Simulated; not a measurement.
# I(V) of Os(0001) / 4.0 Å vacuum / Ru(0001)

Wanted: I(V), the biased transmission and the potential profile of Os(0001) / 4.0 Å vacuum / Ru(0001).

Main program and level: unnamed code; plane-wave DFT, PBEsol, PAW files; density and current solved under bias between two reservoirs (Landauer), atoms on ideal sites; PAW set soft_1.

**1. Set-up**

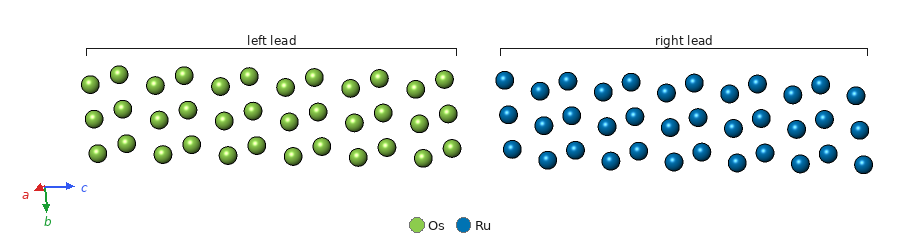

The cell as given, from the side, with the c axis across the page (osmium green, ruthenium blue). 1×3×1 cells are drawn.

The cell holds 24 atoms: 12 Os and 12 Ru. Cell: a = 2.734 Å, b = 2.734 Å, c = 64.824 Å, α = 90.0°, β = 90.0°, γ = 120.0°. It derives from Os and Ru. Regions: left lead, 12 atoms (12 Os); right lead, 12 atoms (12 Ru). Vacuum lies along c.

**2. Under bias**

The density is solved on a 8×8 mesh with one point along the slab's normal, since vacuum closes the cell; the transmission takes a finer 18×18 mesh, because tunnelling weighs small parts of the zone. The current is taken at 300 K, and the energy step of 0.036 eV resolves that Fermi function; the density is filled with the wider smearing of 0.1 eV, which the coarser mesh needs. The outer part of each lead acts as a reservoir. Both signs of the bias are run because the two electrodes differ.

Contents of input.yaml:

```yaml
crystal:
  lattice:
    - [2.7341, 0.0, 0.0]
    - [-1.36705, 2.3678000565, 0.0]
    - [0.0, 0.0, 64.8237932621]
  atoms:
    - { symbol: Os, position: [0.3333333333, 0.6666666667, 0.1079850414] }
    - { symbol: Os, position: [0.6666666667, 0.3333333333, 0.1413038259] }
    - { symbol: Os, position: [0.3333333333, 0.6666666667, 0.1746226105] }
    - { symbol: Os, position: [0.6666666667, 0.3333333333, 0.207941395] }
    - { symbol: Os, position: [0.3333333333, 0.6666666667, 0.2412601795] }
    - { symbol: Os, position: [0.6666666667, 0.3333333333, 0.2745789641] }
    - { symbol: Os, position: [0.3333333333, 0.6666666667, 0.3078977486] }
    - { symbol: Os, position: [0.6666666667, 0.3333333333, 0.3412165331] }
    - { symbol: Os, position: [0.3333333333, 0.6666666667, 0.3745353176] }
    - { symbol: Os, position: [0.6666666667, 0.3333333333, 0.4078541022] }
    - { symbol: Os, position: [0.3333333333, 0.6666666667, 0.4411728867] }
    - { symbol: Os, position: [0.6666666667, 0.3333333333, 0.4744916712] }
    - { symbol: Ru, position: [0.6666666667, 0.3333333333, 0.5361974092] }
    - { symbol: Ru, position: [0.3333333333, 0.6666666667, 0.5685444591] }
    - { symbol: Ru, position: [0.6666666667, 0.3333333333, 0.6008915091] }
    - { symbol: Ru, position: [0.3333333333, 0.6666666667, 0.633238559] }
    - { symbol: Ru, position: [0.6666666667, 0.3333333333, 0.665585609] }
    - { symbol: Ru, position: [0.3333333333, 0.6666666667, 0.6979326589] }
    - { symbol: Ru, position: [0.6666666667, 0.3333333333, 0.7302797089] }
    - { symbol: Ru, position: [0.3333333333, 0.6666666667, 0.7626267588] }
    - { symbol: Ru, position: [0.6666666667, 0.3333333333, 0.7949738087] }
    - { symbol: Ru, position: [0.3333333333, 0.6666666667, 0.8273208587] }
    - { symbol: Ru, position: [0.6666666667, 0.3333333333, 0.8596679086] }
    - { symbol: Ru, position: [0.3333333333, 0.6666666667, 0.8920149586] }
kpoints:
  mp_grid: { grid: [8, 8, 1] }
hamiltonian:
  xc: pbesol
  pseudopotentials: { kind: paw, paw: { folder: soft_1 }, xc_functional: pbe }
scf:
  occupations: { method: fermi_dirac, width: 0.1 }
  max_iter: 80
output:
  current_voltage:
    leads: [[5, 7], [17, 19]]
    bias: [0.5, -0.5, 1.0, -1.0]
    kmesh: [18, 18]
    de: 0.036
    electrode_ends: [11, 12]
  write_potential: true
  write_density: true
  volumetric_format: npy
  elf: true
```

Run with:

```sh
$ dft run input.yaml --threads 4 --pin off --max-ram 15360MiB --backend cpu --events-out ev --progress --plain --runs-dir out
```

Numbers of over 12 decimals in the logs are rounded to 6 here.

Output:

```text
Engine: dft, aarch64-unknown-linux-gnu
Pseudopotentials: kind: paw
Pseudopotential: Os, paw, valence charge 16, recommended cutoff 420 eV (normal), soft_1/Os.paw
Pseudopotential: Ru, paw, valence charge 16, recommended cutoff 420 eV (normal), soft_1/Ru.paw
Functional definition: PBEsol
  exchange = pbesol_x
  correlation = pbesol_c
Crystal: 24 atoms, lattice volume = 419.656 Å³
Basis set: ecut = 420 eV, 8239 PW (Γ)
Bands: 231, of which v1, the nominal top of the filled ones, is band 192 counted from 1 (191 counted from 0)
Symmetry: 6 space group operations
Space group: P3m1 (ITA 156), of the structure as read, at distance tolerance 7.5e-5 Å
k-points: 10 of 64 (time reversal used)
Non-local potential: Os, projectors of the file, l = 0: 3, l = 1: 2, l = 2: 2, l = 3: 1
Non-local potential: Ru, projectors of the file, l = 0: 3, l = 1: 2, l = 2: 2, l = 3: 1
PAW form: soft (Blöchl's): semilocal exchange-correlation on the pseudo side does not see the compensation charge
PAW frozen core: Os, regenerated for the run's functional, and the local potential with it (the file was generated under x = pbe(κ = 0.804, μ = 0.219515), c = pbe(β = 0.066725))
PAW frozen core: Ru, regenerated for the run's functional, and the local potential with it (the file was generated under x = pbe(κ = 0.804, μ = 0.219515), c = pbe(β = 0.066725))
PAW one-centre angular grid: Os, 590 points (default); XC on 64 Gauss nodes
PAW one-centre angular grid: Ru, 590 points (default); XC on 64 Gauss nodes
Initial density: superposition of atomic densities (neutral atoms: chi_scale 0, normalization atom)
Initial wavefunctions: pseudopotential atomic-orbital guess
Functional: x = pbesol(κ = 0.804, μ = 0.123457), c = pbesol(β = 0.046)
SCF iter   1: F=—  HF=-204835.176933 eV  |F-HF|=—  |Δ(HF+E_count)|=         —  Δρ=1.02e-1  dr2=1.16e3  ethr=3.10e-3  ⟨swp⟩=7.0  Hψ=8961  notcnv=0  defer=12
preconditioner: auto → LDOS  [metal: Δε(μ)=0.027 eV  Ē_g=5.795 eV  σ=0.100 eV  W_gap=0.07  n_scr=108 (ndim 8)  ℏωp=25.1 eV  f_vac=0.177  D(μ)=17.72/eV (n_scr^D=146)  β→1.0]
SCF iter   2: F=—  HF=-204833.253803 eV  |F-HF|=—  |Δ(HF+E_count)|=    1.92e0  Δρ=9.44e-2  dr2=1.03e2  ethr=3.10e-3  ⟨swp⟩=3.3  Hψ=6046  notcnv=0  defer=24
SCF iter   3: F=—  HF=-204821.968592 eV  |F-HF|=—  |Δ(HF+E_count)|=    1.13e1  Δρ=1.06e-2  dr2=9.64e0  ethr=3.10e-3  ⟨swp⟩=3.0  Hψ=5822  notcnv=0  defer=25
SCF iter   4: F=—  HF=-204821.819692 eV  |F-HF|=—  |Δ(HF+E_count)|=   1.49e-1  Δρ=3.71e-3  dr2=3.19e-1  ethr=2.51e-3  ⟨swp⟩=2.0  Hψ=3430  notcnv=0  defer=25
SCF iter   5: F=—  HF=-204821.781681 eV  |F-HF|=—  |Δ(HF+E_count)|=   3.80e-2  Δρ=1.25e-3  dr2=1.11e-1  ethr=8.32e-5  ⟨swp⟩=3.0  Hψ=4153  notcnv=0  defer=25
[...]
bias -1 V, iteration  9: dr2 5.77e-7 eV, mean Fermi level 18.2321 eV
bias -1 V, iteration 10: dr2 1.45e-7 eV, mean Fermi level 18.2322 eV
bias -1 V, iteration 11: dr2 2.59e-8 eV, mean Fermi level 18.2322 eV
transmission: 160 of 1591 steps passed
transmission: 319 of 1591 steps passed
[...]
transmission: 1628 of 1628 steps passed
WARN: The output density's exchange-correlation potential varies sharply where the density is thin. Do not read a vacuum level from v_tot or v_xc, or from such a field of the output density. On a cell that repeats whose density bears no net charge and no dipole along the vacuum's axis use v_es (v_loc + v_h of the components); under efield.dipole_correction with no amplitude use v_es + v_field, which holds any externa [...]
SCF converged after 13 iterations
Free energy (F): -204821.779339 eV
Harris-Foulkes:  -204821.779339 eV  (|F-HF|=2.44e-8)
Internal energy: -204821.190744 eV  (E = F + TS)
E sigma→0 (E₀):  -204821.485041 eV
Entropy (-TS):   -0.588594 eV (-24.525 meV/atom)
Fermi energy:    18.209746 eV
--- Per-component energies (eV) ---
  E_band       = -3890.521352
  E_kinetic    = 11408.035225
  E_local      = -678663.960414  (includes V_loc(G=0)·N_el)
  E_nonlocal   = 7365.206041
  E_hartree    = 333989.656868
  E_xc         = -4812.695363
  E_vxc        = -5515.968961  (∫ρ·V_xc dr)
  E_paw        = -148257.370194  (= ΣΔE_a)
  E_vpaw       = -6463.206938  (= ΣTr[D̂ρ^β])
  E_aug_tail   = 0.012560  (compensation charges beyond the density's cutoff)
  E_ewald      = 274143.909000
  E_core_change = 6.015532  (= ΣΔE_core)
  E_smearing   = -0.588594  (= −TS)
  E_closure    = -0.000000  (closes the sum)
  Σ components = -204821.779339   (vs F -204821.779339, Δ=0.00e0)
--- Band table (eV; the first three rows and the last of 10) ---
  k-point 0: bands = [... 188 lower, 16.8300, 16.8300, 17.0456, 17.0456, 17.1465, 17.1465, 17.1892, 17.4257, ... 35 higher]
  k-point 1: bands = [... 188 lower, 16.6871, 16.6990, 16.7812, 16.8432, 16.8746, 16.9065, 17.0069, 17.0157, ... 35 higher]
  k-point 2: bands = [... 188 lower, 17.3813, 17.3949, 17.4180, 17.5214, 17.6268, 17.7157, 17.7392, 17.7595, ... 35 higher]
  k-point 9: bands = [... 188 lower, 18.9053, 18.9640, 19.1883, 19.2057, 19.2201, 19.2293, 19.2631, 19.3315, ... 35 higher]
--- Current–voltage curve ---
  leads      : [5, 7] from 7.00 to 30.76 and [17, 19] from 34.76 to 57.82 Å, reservoirs outside 22.12 and 43.15
  electrodes : end at 30.76 and 34.76 Å
  density    : 254 bands, filled at a thermal energy of 1.000e-1 eV; current at 300 K
  bias (V)   current (A)   every other point   every other energy   edges, levels   drop (V)   electrons moved   misfit (meV)   iterations
        +0      0.0000e0            0.0000e0             0.0000e0        0.0000e0     +0.000            0.00e0           82.8   7
      +0.5     8.7032e-6           9.1240e-6            8.7009e-6       4.3841e-8     +0.379           2.00e-3          123.0   9
      -0.5    -7.6584e-6          -8.0717e-6           -7.6792e-6       2.4016e-9     -0.395          -2.72e-3           97.2   8
        +1     1.6839e-5           1.6994e-5            1.6831e-5       2.5127e-8     +0.753           3.43e-3          175.0   10
        -1    -1.4325e-5          -1.4179e-5           -1.4324e-5       3.4963e-8     -0.820          -7.87e-3          110.3   11
  At 0 V the conductance is 1.9845e-5 S, 3.0654e14 S/m².
```

Run time: 15 min. Hardware: 4 threads of Arm Neoverse V1, shared host; peak memory 3 GiB; 48 min of CPU time.

Reading the cycles: dr2 is the Hartree energy of the density residual (eV), the measure of convergence; HF is the Harris–Foulkes estimate of the energy, which meets the free energy F at convergence.

Numbers from this step:

| Item | Value |
| --- | --- |
| free energy | -204821.7793 eV |
| energy at zero smearing | -204821.4850 eV |
| Fermi energy | 18.21 eV |
| conductance at 0 V | 3.07e14 S/m² |
| conductance at 0 V per cell | 0.2561 G₀ |
| current at 0.5 V | 8.70e-6 A |
| voltage drop at 0.5 V | 0.3788 V |
| current at -0.5 V | -7.66e-6 A |
| voltage drop at -0.5 V | -0.3949 V |
| current at 1 V | 1.68e-5 A |
| voltage drop at 1 V | 0.7526 V |
| current at -1 V | -1.43e-5 A |
| voltage drop at -1 V | -0.8200 V |
| cell area | 6.474 Å² |
| I/V at the lowest positive bias, per cell | 0.2247 G₀ |

Cell area 6.474 Å². Current through one cell, I against bias:

| bias (V) | current through one cell, I (μA) |
| --- | --- |
| -1.000 | -14.3 |
| -0.500 | -7.66 |
| 0.000 | 0 |
| 0.500 | 8.70 |
| 1.000 | 16.8 |

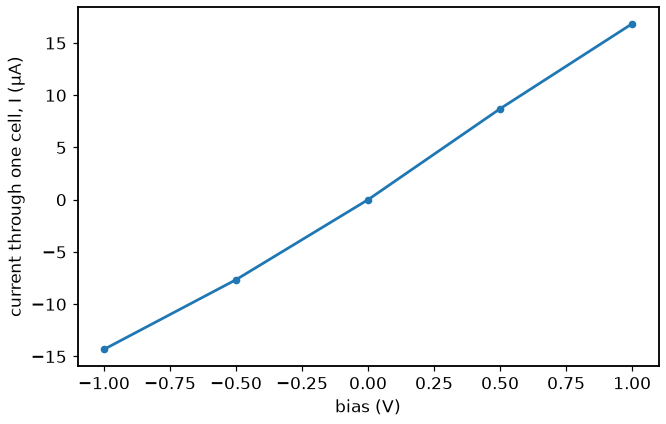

Current through one cell, I against bias.

Curves for up to five of the biases; the window between the two Fermi levels is ±V/2. Transmission per spin, zone mean against energy, zero at the mean Fermi level; read off at these points:

```csv
energy (eV),0 V,0.5 V,-0.5 V,1 V,-1 V
-0.60,-,-,-,0.163,0.0826
-0.43,-,0.185,0.172,0.259,0.0856
-0.40,-,0.206,0.188,0.238,0.0889
-0.25,0.199,0.244,0.163,0.226,0.182
-0.20,0.214,0.223,0.154,0.207,0.172
-0.04,0.264,0.195,0.161,0.189,0.157
0.00,0.247,0.201,0.173,0.236,0.158
0.04,0.273,0.200,0.199,0.257,0.167
0.11,0.236,0.233,0.258,0.261,0.185
0.20,0.252,0.276,0.249,0.217,0.218
0.29,-,0.261,0.294,0.228,0.249
0.40,-,0.242,0.263,0.217,0.262
0.60,-,-,-,0.174,0.219
```

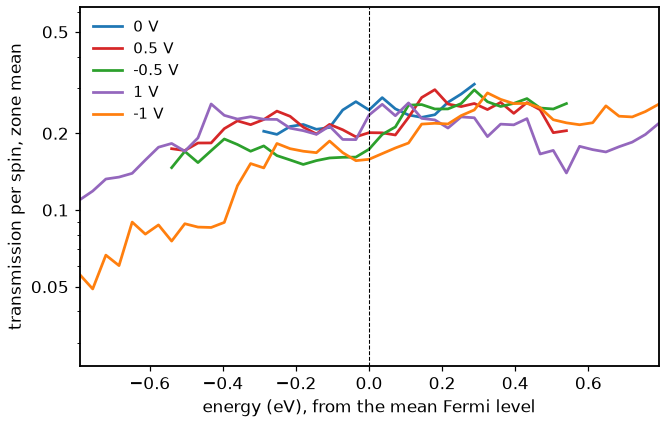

Transmission per spin, zone mean against energy.

Table of open channels of the leads at 0 V, zone mean by energy, zero at the Fermi level:

```csv
energy (eV),channels left,channels right
-0.288,1.23,1.38
-0.252,1.23,1.38
-0.216,1.23,1.38
-0.180,1.23,1.43
-0.144,1.23,1.54
-0.108,1.21,1.54
-0.072,1.19,1.49
-0.036,1.28,1.49
0.000,1.19,1.49
0.036,1.23,1.45
0.072,1.23,1.47
0.108,1.26,1.47
0.144,1.21,1.36
0.180,1.21,1.32
0.216,1.21,1.40
0.252,1.21,1.43
0.288,1.21,1.34
```

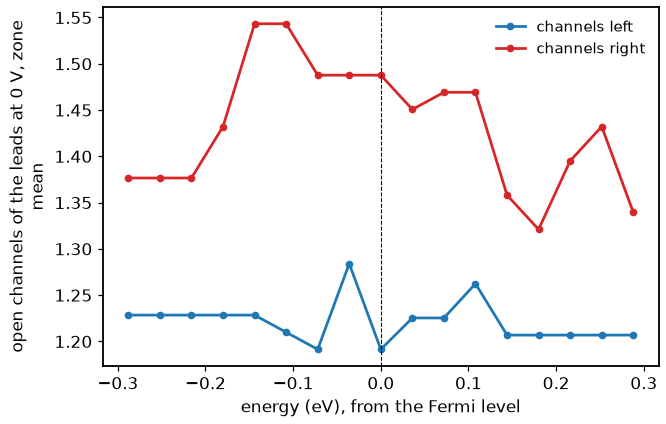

Open channels of the leads at 0 V, zone mean, plotted against energy.

The Hartree potential energy less that at 0 V, planar mean (0.5 V) oscillates, so the rows of the table below give means over windows of 10 Å about each position, cut where the curve ends. Its maxima inside the range that stand out by 2 % of the span (Å: eV): 6.1: 0.260, 30.5: 0.163, 37.7: -0.157. Its minima: 28.7: 0.128, 34.8: -0.212, 58.6: -0.245.

Table of Hartree potential energy less that at 0 V, planar mean by z; means over each step:

```
z (Å)  0.5 V (eV)  -0.5 V (eV)  1 V (eV)  -1 V (eV)
    0       0.126       -0.117     0.266     -0.228
   10       0.251       -0.243     0.516     -0.483
   20       0.201       -0.211     0.404     -0.435
   30      0.0650      -0.0868    0.0892     -0.194
   40      -0.182        0.184    -0.369      0.374
   50      -0.225        0.233    -0.442      0.481
   60      -0.179        0.188    -0.343      0.384
```

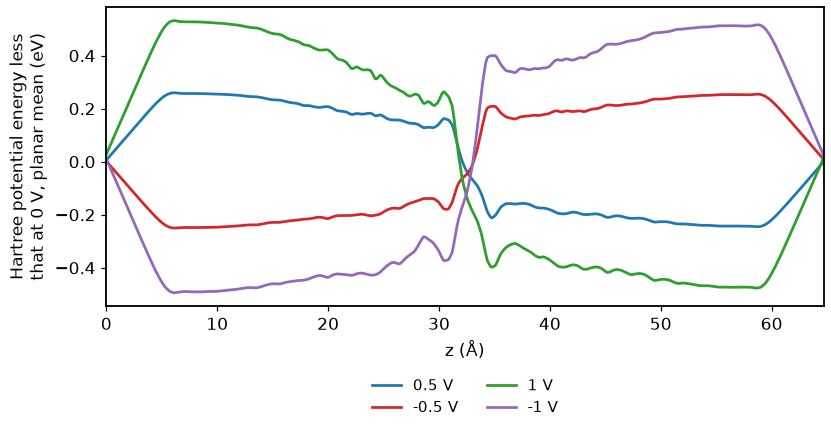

Hartree potential energy less that at 0 V, planar mean against z.

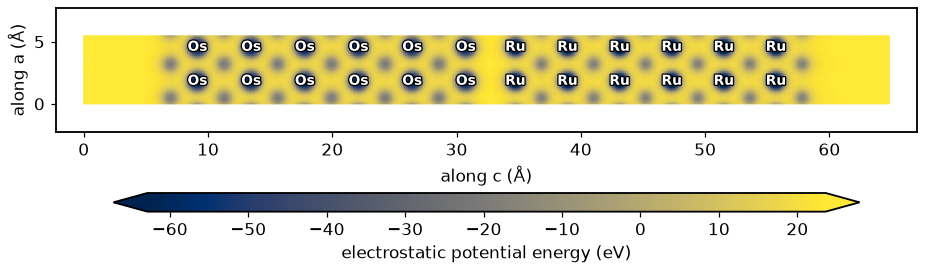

Electrostatic potential energy in the ca plane at fractional y = 0.333, with atoms of Os and Ru within 0.2 Å of it. With pseudopotentials it is smooth inside the atoms' cores, unlike the true potential.

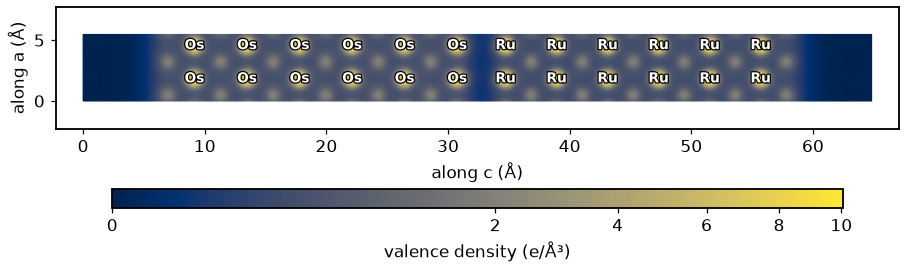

Valence density in the ca plane at fractional y = 0.333, with atoms of Os and Ru within 0.2 Å of it. It is the smooth field of the valence electrons, not physical close to the nuclei. The colour scale is stretched toward low values.

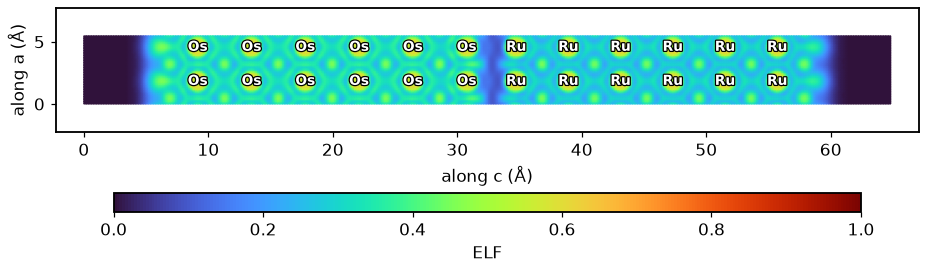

ELF in the ca plane at fractional y = 0.333, with atoms of Os and Ru within 0.2 Å of it. It is the smooth field of the valence electrons, not physical close to the nuclei.

The biased cycles converged, and the potential of a lead differs from one period to the next by at most 175 meV, more than the few hundredths of an eV wanted.

By hand: at 1 V the transmission averages 0.220 per spin between −V/2 and V/2, so I ≈ G0 T V = 7.748×10⁻⁵ S × 0.220 × 1 V = 1.7e-5 A, against 1.7e-5 A from the program's sum.

**3. Differences of the sweep**

This step: plane-wave DFT, PBEsol, PAW files; density and current solved under bias between two reservoirs (Landauer), differences of the sweep; PAW set soft_1.

Table of dI/dV by differences by bias:

```
bias (V)  dI/dV by differences (G0 a cell)
  -0.750                             0.172
  -0.250                             0.198
   0.250                             0.225
   0.750                             0.210
```

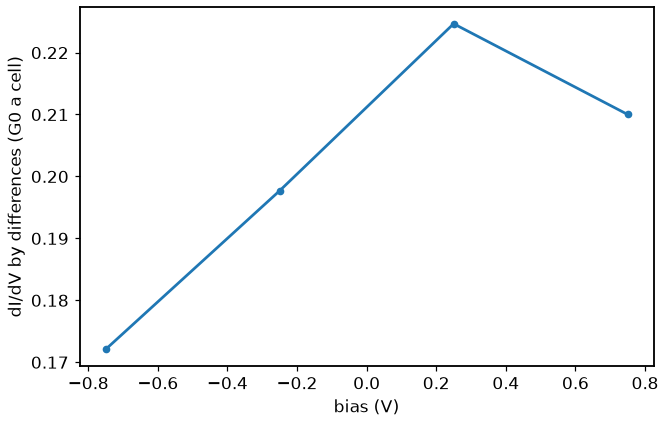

dI/dV by differences, plotted against bias.

Rectification, by row:

| \|V\| (V) | I(+V) / \|I(-V)\| |
| --- | --- |
| 0.5 | 1.136 |
| 1 | 1.176 |

**4. Outcome**

```json
{
 "conductance at 0 V": "3.1e14 S/m²",
 "current density at -1 V": "-2.21e14 A/m²",
 "current density at -0.5 V": "-1.18e14 A/m²",
 "current density at 0.5 V": "1.34e14 A/m²",
 "current density at 1 V": "2.60e14 A/m²",
 "voltage drop at 1 V": "0.753 V"
}
```

The junction passes 2.6e14 A/m² at 1 V and has a conductance of 3.1e14 S/m² at 0 V. With 0.26 G0 per surface cell the junction lies between tunnelling and contact. 75.3 % of the bias falls between the cuts in the two leads at 1 V, the rest at the reservoirs. From 0.5 to 1 V in size, I/V changes by a factor of 0.97 on the positive branch (near linear) and 0.94 on the negative one (near linear). At ±1 V the current is 1.2 times larger when the lower lead has the higher Fermi level, and the half mesh gives the same sense (1.2). The leads' potential fails to repeat by up to 175 meV, more than the few hundredths of an eV wanted. On every other k-point the current differs by up to 5.4 % (at -0.5 V), a sign, though no proof, that the mesh serves. Spin-orbit coupling is left out, which matters for Os. Ru(0001) is stretched by 1.0 % in plane to fit Os(0001), at its own atomic volume.

[Logs are printed without paths, hosts, clocks, repeated set-up lines and the standing remarks that a program may print on its own settings, such as how far it seeks lower states.]

[Hosts, paths, dates, database ids (printed as entryN), source tags and the programs' standing remarks are cut or masked in the printed files.]
